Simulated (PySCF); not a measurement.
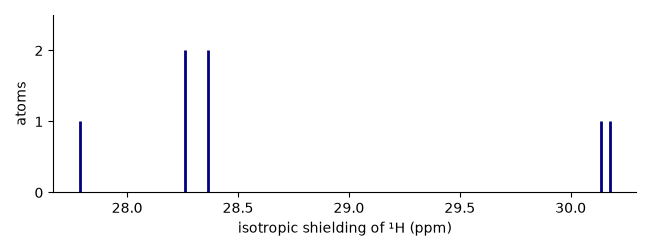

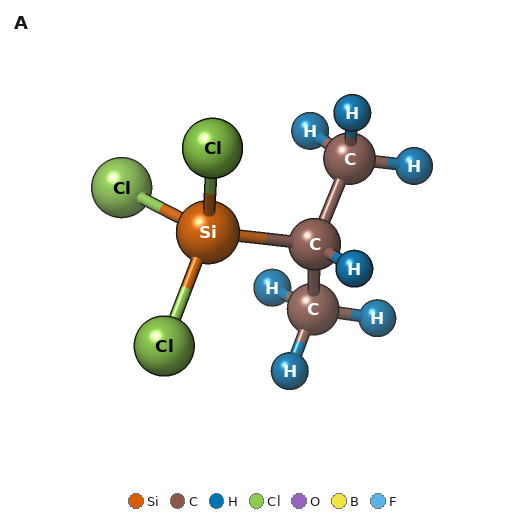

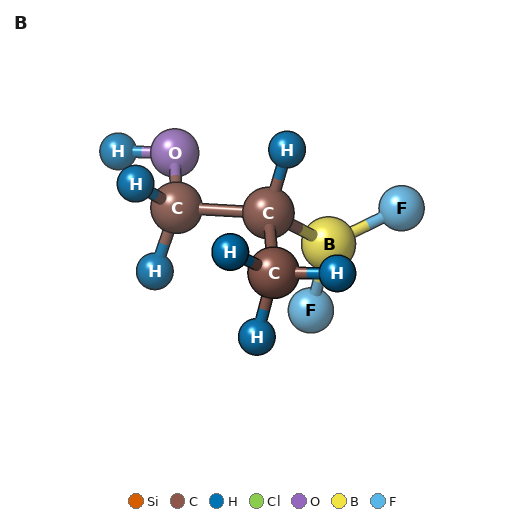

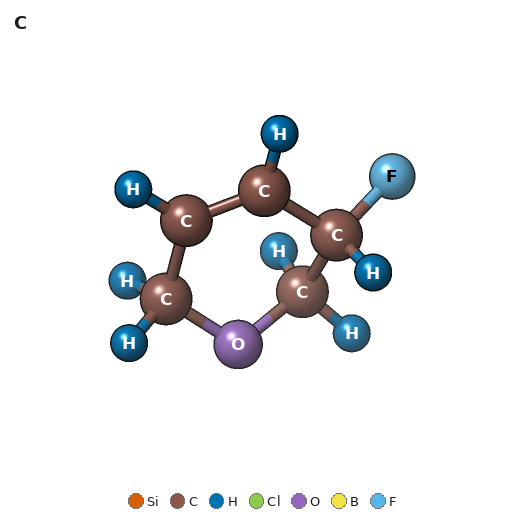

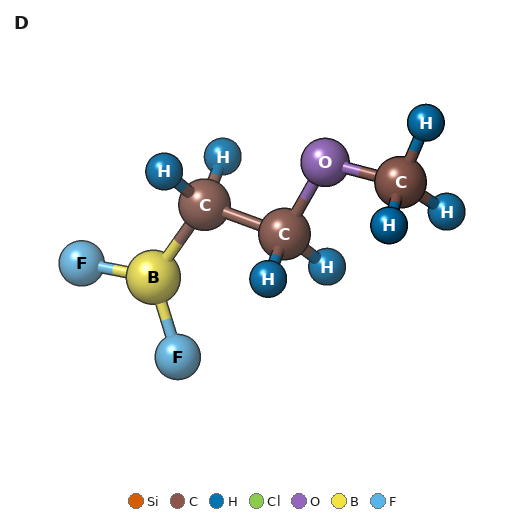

The sticks are computed shieldings of one of the molecules, for one fixed geometry (GFN2-xTB) with near-equal lines merged to their mean. Low shielding means a high chemical shift. Method: GIAO PBE0/pcSseg-1 NMR shielding, non-relativistic, gas phase (PySCF 2.14.0).

> Which molecule gives this pattern?

D, `COCCB(F)F`. Its 7 H atoms give lines at 27.79, 28.26 (2 atoms), 28.36 (2 atoms), 30.13, 30.18 ppm.

The geometry is semi-empirical. Around B such bond lengths and angles can be off by a tenth of an ångström or more and by several degrees, and values that hang on the shape move with them.

Run times: 4 timed runs behind this (PBE0/pcSseg-1 NMR shielding; inputs of 14 atoms) needed 15 to 32 s of wall time each, on one thread of Arm Neoverse V1. The hosts were shared with other jobs, which can slow a run.
